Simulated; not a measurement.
# TaN (P-62m): zone-centre modes under pressure

Aim: how do the optical modes of TaN (P-62m) move with volume?

Program: an electronic-structure code. Level of theory: DFT LDA, scalar-relativistic, plane waves, PAW; PAW set soft_1. Results are calculated unless marked as measured.

### 1. The structure

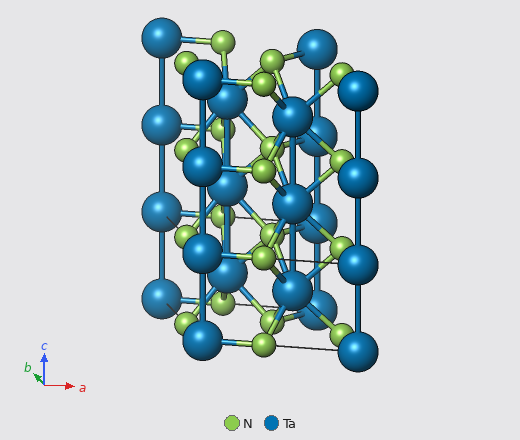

Start, viewed slightly off an axis; nitrogen green, tantalum blue. 1×1×3 cells are drawn. Some periodic images of atoms are drawn too.

### 2. A rough relaxation first

The start is far from rest, so a relaxation with loose tolerances brings it close first.

The input, input.yaml:

```yaml
crystal:
  lattice:
    - [5.196, 0.0, 0.0]
    - [-2.598, 4.4998679981, 0.0]
    - [0.0, 0.0, 2.911]
  atoms:
    - { symbol: "N", position: [0.39285, 0.0, 0.0] }
    - { symbol: "N", position: [0.60715, 0.60715, 0.0] }
    - { symbol: "N", position: [0.0, 0.39285, 0.0] }
    - { symbol: Ta, position: [0.33333333, 0.66666667, 0.5] }
    - { symbol: Ta, position: [0.66666667, 0.33333333, 0.5] }
    - { symbol: Ta, position: [0.0, 0.0, 0.0] }
kpoints:
  mp_grid: { grid: [6, 6, 6] }
hamiltonian:
  xc: lda
  pseudopotentials: { kind: paw, paw: { folder: soft_1 }, xc_functional: pbe }
scf:
  occupations: { method: gaussian, width: 0.1 }
output:
  forces: true
  stress: true
  eigenvalues: true
relax:
  adjacent_minimum: "off"
  f_tol: 0.05
  max_steps: 80
  cell: { stress_tol: 0.5 }
```

The run is started by

```
$ dft run input.yaml --threads 4 --pin off --max-ram 16384MiB --backend cpu --events-out ev --progress --plain --runs-dir out
```

Numbers of over 12 decimals in the logs are rounded to 6 here.

The program printed:

```text
The last accepted step is kept in <dir> (removed where the run ends without a failure and the disk answers)
Engine: dft, aarch64-unknown-linux-gnu
Pseudopotentials: kind: paw
Pseudopotential: N, paw, valence charge 5, recommended cutoff 420 eV (normal), soft_1/N.paw
Pseudopotential: Ta, paw, valence charge 13, recommended cutoff 420 eV (normal), soft_1/Ta.paw
Functional definition: SPW92
[...]
cell:  # Å, volume = 66.0395 Å³
    - [5.154271, 0, 0.0]
    - [-2.577135, 4.463730, 0.0]
    - [0.0, 0.0, 2.870375]
  atoms:
    - { symbol: N, position: [0.393429, 0, 0.0] }
    - { symbol: N, position: [0.606571, 0.606571, 0.0] }
    - { symbol: N, position: [0.0, 0.393429, 0.0] }
    - { symbol: Ta, position: [0.333333, 0.666667, 0.5] }
    - { symbol: Ta, position: [0.666667, 0.333333, 0.5] }
    - { symbol: Ta, position: [0, 0, 0.0] }
[key lines of the parts left out:]
SCF converged after 4 iterations
Free energy (F): -30180.111553 eV
Fermi energy:    19.923752 eV
P = ⅓ Tr σ = -0.1328 GPa (-1.328 kbar)
```

Wall time 7.7 s (4 threads of Arm Neoverse V2, shared host); peak memory 0.35 GiB.

The steps of the relaxation:

```tsv
step	energy less that of the first step (eV)	largest force component (eV/Å)	pressure (GPa)	volume (Å³)
1	0.0000	0.0365	-10.07	68.06
2	-0.0556	0.0975	5.02	65.18
3	-0.0720	0.0026	0.00	66.02
4	-0.0724	0.0062	-0.05	66.04
5*	-0.0688	0.0064	-0.13	66.04
```

Relaxation steps marked * repeat the geometry before them on a plane-wave basis chosen anew for their cell, so energy and pressure can jump there.

Forces are held to the 12 operations that the run works with; a distortion that breaks them can't arise in this run.

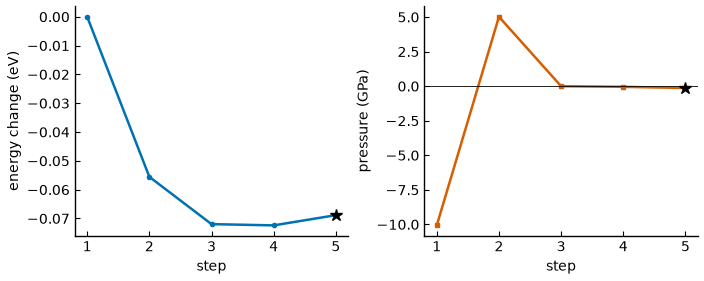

Energy and pressure along the relaxation. Stars mark steps on a basis chosen anew.

```tsv
conventional cell, symmetrised	before	after	change
a (Å)	5.196	5.154	-0.8 %
b (Å)	5.196	5.154	-0.8 %
c (Å)	2.911	2.870	-1.4 %
volume (Å³/atom)	11.34	11.01	-3.0 %
```

Final coordinates:

```xyz
6
Lattice="5.1543 0.0000 0.0000 -2.5771 4.4637 0.0000 0.0000 0.0000 2.8704" Properties=species:S:1:pos:R:3 pbc="T T T"
N     2.0278    0.0000    0.0000
N     1.5632    2.7076    0.0000
N    -1.0139    1.7562    0.0000
Ta    0.0000    2.9758    1.4352
Ta    2.5771    1.4879    1.4352
Ta    0.0000    0.0000    0.0000
```

Numbers from this step:

```yaml
pressure: -0.1328 GPa
volume_per_atom: 11.01 Å³
gap_on_the_k_mesh: 0 eV
```

In this step the volume went from 11.34 to 11.01 Å³/atom.

### 3. Relaxation

The cell and atoms are relaxed, since residual forces and stress would shift the frequencies.

The input, input.yaml:

```yaml
crystal:
  lattice:
    - [5.1542708771, 0.0, 0.0]
    - [-2.5771354386, 4.4637295176, 0.0]
    - [0.0, 0.0, 2.8703751035]
  atoms:
    - { symbol: "N", position: [0.39342857, 0.0, 0.0] }
    - { symbol: "N", position: [0.60657143, 0.60657143, 0.0] }
    - { symbol: "N", position: [0.0, 0.39342857, 0.0] }
    - { symbol: Ta, position: [0.3333333333, 0.6666666667, 0.5] }
    - { symbol: Ta, position: [0.6666666667, 0.3333333333, 0.5] }
    - { symbol: Ta, position: [0.0, 0.0, 0.0] }
kpoints:
  mp_grid: { grid: [9, 9, 12] }
hamiltonian:
  xc: lda
  pseudopotentials: { kind: paw, paw: { folder: soft_1 }, xc_functional: pbe }
scf:
  occupations: { method: gaussian, width: 0.1 }
output:
  forces: true
  stress: true
  eigenvalues: true
  write_density: true
  write_potential: true
  elf: true
  volumetric_format: npy
relax:
  adjacent_minimum: "off"
  f_tol: 0.005
  max_steps: 80
  cell: { stress_tol: 0.05 }
```

The program printed:

```text
[...]
Crystal: 6 atoms, lattice volume = 66.039 Å³
Basis set: ecut = 420 eV, 1287 PW (Γ)
Bands: 33, of which v1, the nominal top of the filled ones, is band 27 counted from 1 (26 counted from 0)
Symmetry: 12 space group operations
[...]
k-points: 84 of 972 (time reversal used)
[...]
SCF iter   1: F=—  HF=-30180.955961 eV  |F-HF|=—  |Δ(HF+E_count)|=         —  Δρ=6.81e-2  dr2=3.76e0  ethr=3.10e-3  ⟨swp⟩=5.1  Hψ=11190  notcnv=0
[...]
SCF iter   8: F=-30180.118643 eV  HF=-30180.118643 eV  |F-HF|=5.96e-9  |Δ(HF+E_count)|=   5.16e-8  Δρ=4.11e-6  dr2=1.22e-8  ethr=1.85e-10  ⟨swp⟩=14.1  Hψ=18910  notcnv=0
SCF 1 converged in 8 iterations: F = -30180.118643 eV  dr2 = 1.22e-8
[...]
relax step   1: F+E_penalty+E_count = -30180.11864287 eV  Δ(F+E_penalty+E_count) = +0.000e0 eV  max|allowed force component| = 1.420e-2 eV/Å  Δτ_max = 0.0000 Å  P = -0.141 GPa  Ω = 66.039 Å³  (8 SCF iters, dr2 threshold 1.00e-7 eV, accepted)
Crystal: 6 atoms, lattice volume = 65.969 Å³
[...]
SCF iter   5: F=-30180.117920 eV  HF=-30180.117921 eV  |F-HF|=2.45e-8  |Δ(HF+E_count)|=   3.52e-7  Δρ=1.29e-5  dr2=6.71e-8  ethr=1.11e-9  ⟨swp⟩=10.3  Hψ=19590  notcnv=0
the search or the solves at the SCF's close seem to have found levels that the self-consistency loop had missed (the run counts 1). By its estimate they hold under 1e-12 electrons; where the run keeps them, the occupations were computed again with them
SCF 2 converged in 5 iterations: F = -30180.117920 eV  dr2 = 6.71e-8
relax step   2: F+E_penalty+E_count = -30180.11792049 eV  Δ(F+E_penalty+E_count) = +7.224e-4 eV  max|allowed force component| = 3.844e-2 eV/Å  Δτ_max = 0.0036 Å  P = +0.021 GPa  Ω = 65.969 Å³  energy of the carried Pulay correction = +1.502e-4 eV  (5 SCF iters, dr2 threshold 6.00e-7 eV, rejected (line search))
Crystal: 6 atoms, lattice volume = 66.003 Å³
[...]
SCF iter   7: F=-30180.119369 eV  HF=-30180.119369 eV  |F-HF|=3.64e-12  |Δ(HF+E_count)|=  5.46e-11  Δρ=1.12e-7  dr2=8.22e-12  ethr=1.00e-12  ⟨swp⟩=6.0  Hψ=12848  notcnv=0
SCF 3 converged in 7 iterations: F = -30180.119369 eV  dr2 = 8.22e-12
relax step   3: F+E_penalty+E_count = -30180.11936901 eV  Δ(F+E_penalty+E_count) = -7.261e-4 eV  max|allowed force component| = 1.434e-2 eV/Å  Δτ_max = 0.0010 Å  P = -0.022 GPa  Ω = 66.003 Å³  energy of the carried Pulay correction = +7.683e-5 eV  (7 SCF iters, accepted)
[...]
relax step   4: F+E_penalty+E_count = -30180.11936852 eV  Δ(F+E_penalty+E_count) = +4.876e-7 eV  max|allowed force component| = 1.086e-2 eV/Å  Δτ_max = 0.0012 Å  P = -0.003 GPa  Ω = 66.006 Å³  energy of the carried Pulay correction = +7.014e-5 eV  (4 SCF iters, dr2 threshold 1.28e-8 eV, accepted)
[...]
relax step   5: F+E_penalty+E_count = -30180.11938432 eV  Δ(F+E_penalty+E_count) = -1.580e-5 eV  max|allowed force component| = 6.147e-5 eV/Å  Δτ_max = 0.0005 Å  P = -0.000 GPa  Ω = 66.003 Å³  energy of the carried Pulay correction = +7.709e-5 eV  (4 SCF iters, dr2 threshold 7.37e-9 eV, accepted)
[...]
SCF iter   4: F=-30180.119288 eV  HF=-30180.119288 eV  |F-HF|=1.46e-11  |Δ(HF+E_count)|=  6.55e-11  Δρ=1.95e-7  dr2=7.28e-12  ethr=1.00e-12  ⟨swp⟩=7.5  Hψ=13422  notcnv=0
SCF 6 converged in 4 iterations: F = -30180.119288 eV  dr2 = 7.28e-12
[...]
relax step   6: F+E_penalty+E_count = -30180.11928775 eV  Δ(F+E_penalty+E_count) = +9.657e-5 eV  max|allowed force component| = 4.039e-5 eV/Å  Δτ_max = 0.0000 Å  P = -0.002 GPa  Ω = 66.003 Å³  stress off target by 5.26e-3 GPa  SCF on the basis re-selected at this cell (its energy is not comparable with the rows above)  (4 SCF iters)
[...]
SCF converged after 4 iterations
Free energy (F): -30180.119288 eV
[...]
Internal energy: -30180.117725 eV  (E = F + TS)
E sigma→0 (E₀):  -30180.118506 eV
Entropy (-TS):   -0.001563 eV (-0.260 meV/atom)
Fermi energy:    20.012427 eV
[...]
--- Forces (eV/Å), atoms counted from 1 ---
  atom   1  N      0.00004039     0.00000000     0.00000000
  atom   2  N     -0.00002019    -0.00003498     0.00000000
  atom   3  N     -0.00002019     0.00003498     0.00000000
  atom   4  Ta     0.00000000     0.00000000     0.00000000
  atom   5  Ta    -0.00000000    -0.00000000     0.00000000
  atom   6  Ta     0.00000000     0.00000000     0.00000000
  max |Σ_I F_I| component: 1.84e-16 eV/Å
--- Stress (GPa, compression-positive) ---
       -0.005256       0.000000       0.000000
       -0.000000      -0.005256       0.000000
        0.000000       0.000000       0.003488
  P = ⅓ Tr σ = -0.0023 GPa (-0.023 kbar)
--- Band table (eV; the first three rows and the last of 84) ---
  k-point 0: bands = [... 23 lower, 15.6081, 16.5798, 17.9415, 18.9565, 18.9565, 20.5132, 20.5132, 21.7836, ... 2 higher]
  k-point 1: bands = [... 23 lower, 15.2146, 16.8198, 18.3035, 18.6132, 18.6132, 20.9494, 20.9494, 21.9025, ... 2 higher]
  k-point 2: bands = [... 23 lower, 14.5750, 17.5745, 18.2069, 18.2069, 19.1445, 21.3957, 21.3957, 21.9615, ... 2 higher]
  k-point 83: bands = [... 23 lower, 15.8617, 17.2661, 17.2661, 18.2738, 22.5206, 22.5206, 22.5682, 22.6226, ... 2 higher]
--- Relaxed structure (5 steps of the walk, 4 accepted, 1 SCFs on fresh bases) ---
[...]
cell:  # Å, volume = 66.0031 Å³
    - [5.148111, 2.8833047435906948e-11, 0]
    - [-2.574055, 4.458395, 0]
    - [0, 0, 2.875663]
  atoms:
    - { symbol: N, position: [0.393483, 0, 0] }
    - { symbol: N, position: [0.606517, 0.606517, 0] }
    - { symbol: N, position: [-2.7755575615628914e-17, 0.393483, 0] }
    - { symbol: Ta, position: [0.333333, 0.666667, 0.5] }
    - { symbol: Ta, position: [0.666667, 0.333333, 0.5] }
    - { symbol: Ta, position: [0, 0, 0] }
```

The job ended after 28 s (4 threads; peak memory 0.44 GiB).

Step by step:

```tsv
step	energy less that of the first step (eV)	largest force component (eV/Å)	pressure (GPa)	volume (Å³)
1	0.0000	0.0142	-0.14	66.04
2	0.0007	0.0384	0.02	65.97
3	-0.0007	0.0143	-0.02	66.00
4	-0.0007	0.0109	0.00	66.01
5	-0.0007	0.0001	0.00	66.00
6*	-0.0006	0.0000	0.00	66.00
```

Relaxation steps marked * repeat the geometry before them on a plane-wave basis chosen anew for their cell, so energy and pressure can jump there. Relaxation step 2 was tried and not accepted.

Forces are held to the 12 operations that the run works with; a distortion that breaks them can't arise in this run.

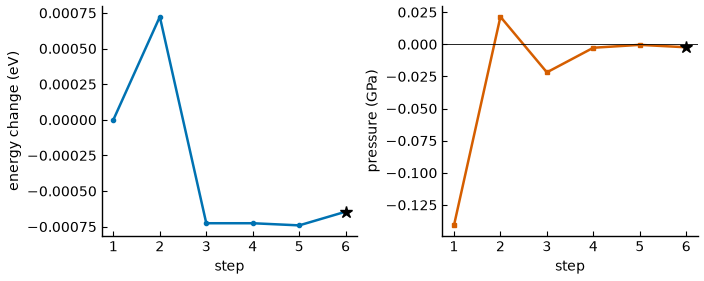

Energy and pressure along the relaxation. Stars mark steps on a basis chosen anew.

```tsv
conventional cell, symmetrised	before	after	change
a (Å)	5.154	5.148	-0.1 %
b (Å)	5.154	5.148	-0.1 %
c (Å)	2.870	2.876	+0.2 %
volume (Å³/atom)	11.01	11.00	-0.1 %
```

Final coordinates:

```
N Ta
1.0
     5.14811    0.00000    0.00000
    -2.57406    4.45839    0.00000
     0.00000    0.00000    2.87566
N Ta
3 3
Cartesian
  2.0257 0.0000 0.0000
  1.5612 2.7041 0.0000
  -1.0128 1.7543 0.0000
  0.0000 2.9723 1.4378
  2.5741 1.4861 1.4378
  0.0000 0.0000 0.0000
```

Numbers from this step:

```
pressure        : -0.002341 GPa
volume per atom : 11.00 Å³
```

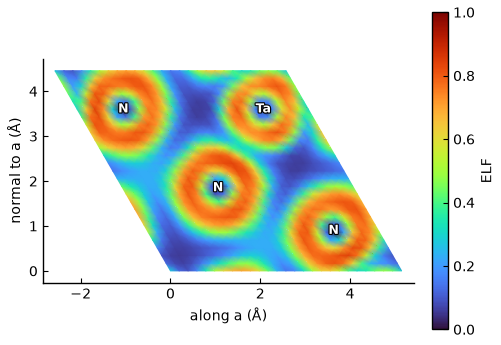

ELF in the ab plane at fractional z = 0.000, with atoms of N and Ta within 0.2 Å of it. It is the smooth field of the valence electrons, not physical close to the nuclei. The map starts off the cell's origin, so that atoms lie inside it.

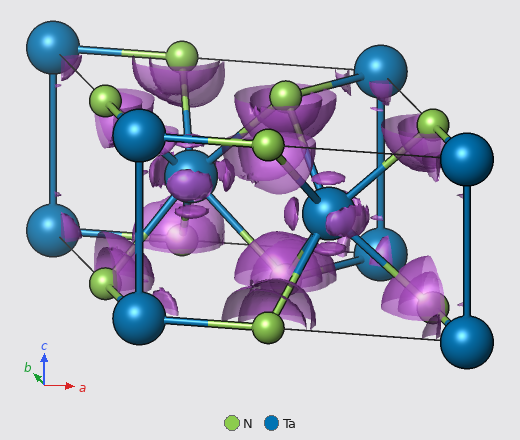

Surface of ELF = 0.77.

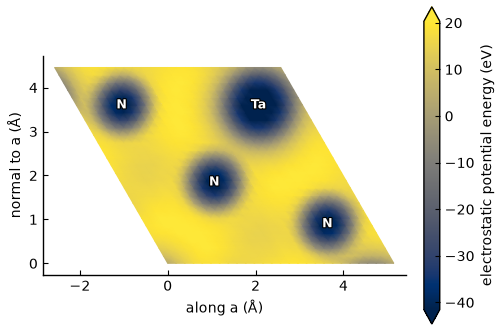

Electrostatic potential energy in the ab plane at fractional z = 0.000, with atoms of N and Ta within 0.2 Å of it. With pseudopotentials it is smooth inside the atoms' cores, unlike the true potential. The map starts off the cell's origin, so that atoms lie inside it.

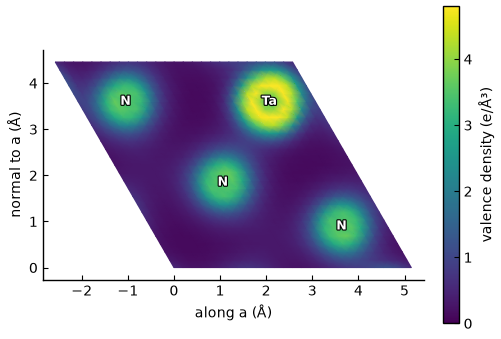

Valence density in the ab plane at fractional z = 0.000, with atoms of N and Ta within 0.2 Å of it. It is the smooth field of the valence electrons, not physical close to the nuclei. The map starts off the cell's origin, so that atoms lie inside it.

In this step the volume went from 11.01 to 11.00 Å³/atom.

### 4. Tight relaxation

Phonons need small forces and stress, so the relaxation is finished with tight tolerances on 9×9×12 k points.

The input, input.yaml:

```yaml
crystal:
  lattice:
    - [5.14811081, 0.0, 0.0]
    - [-2.574055405, 4.4583947429, 0.0]
    - [0.0, 0.0, 2.8756632113]
  atoms:
    - { symbol: "N", position: [0.3934833384, 0.0, 0.0] }
    - { symbol: "N", position: [0.6065166616, 0.6065166616, 0.0] }
    - { symbol: "N", position: [0.0, 0.3934833384, 0.0] }
    - { symbol: Ta, position: [0.3333333333, 0.6666666667, 0.5] }
    - { symbol: Ta, position: [0.6666666667, 0.3333333333, 0.5] }
    - { symbol: Ta, position: [0.0, 0.0, 0.0] }
kpoints:
  mp_grid: { grid: [9, 9, 12] }
hamiltonian:
  xc: lda
  pseudopotentials: { kind: paw, paw: { folder: soft_1 }, xc_functional: pbe }
scf:
  occupations: { method: methfessel_paxton, width: 0.2 }
output:
  forces: true
  stress: true
  eigenvalues: true
relax:
  adjacent_minimum: "off"
  f_tol: 0.001
  max_steps: 60
  cell: { stress_tol: 0.01 }
```

The program printed:

```text
[...]
Crystal: 6 atoms, lattice volume = 66.003 Å³
Basis set: ecut = 420 eV, 1287 PW (Γ)
Bands: 33, of which v1, the nominal top of the filled ones, is band 27 counted from 1 (26 counted from 0)
Symmetry: 12 space group operations
[...]
k-points: 84 of 972 (time reversal used)
[...]
cell:  # Å, volume = 66.0003 Å³
    - [5.147585, 0, 0]
    - [-2.573793, 4.457940, 0]
    - [0, 0, 2.876127]
  atoms:
    - { symbol: N, position: [0.393515, 0, 0] }
    - { symbol: N, position: [0.606485, 0.606485, 0] }
    - { symbol: N, position: [-5.551115123125783e-17, 0.393515, 0.0] }
    - { symbol: Ta, position: [0.333333, 0.666667, 0.500000] }
    - { symbol: Ta, position: [0.666667, 0.333333, 0.500000] }
    - { symbol: Ta, position: [0, 0, 0.0] }
[key lines of the parts left out:]
SCF converged after 4 iterations
Free energy (F): -30180.117099 eV
Fermi energy:    20.027430 eV
P = ⅓ Tr σ = -0.0014 GPa (-0.014 kbar)
```

Elapsed: 18 s, on 4 threads; peak memory 0.44 GiB.

Little changed from the start: no atom moved by 0.005 Å and no cell edge by 0.1 %.

This step gave:

```yaml
pressure: -0.001430 GPa
```

The largest force component left is 0.068 meV/Å and the pressure is -0.001 GPa, within the tolerances set. The cell now holds 11.00 Å³/atom.

[end of part 1 of 2]

[Logs are printed without paths, hosts, clocks, repeated set-up lines and the standing remarks that a program may print on its own settings, such as how far it seeks lower states.]

[Hosts, paths, dates, database ids (printed as entryN), source tags and the programs' standing remarks are cut or masked in the printed files.]
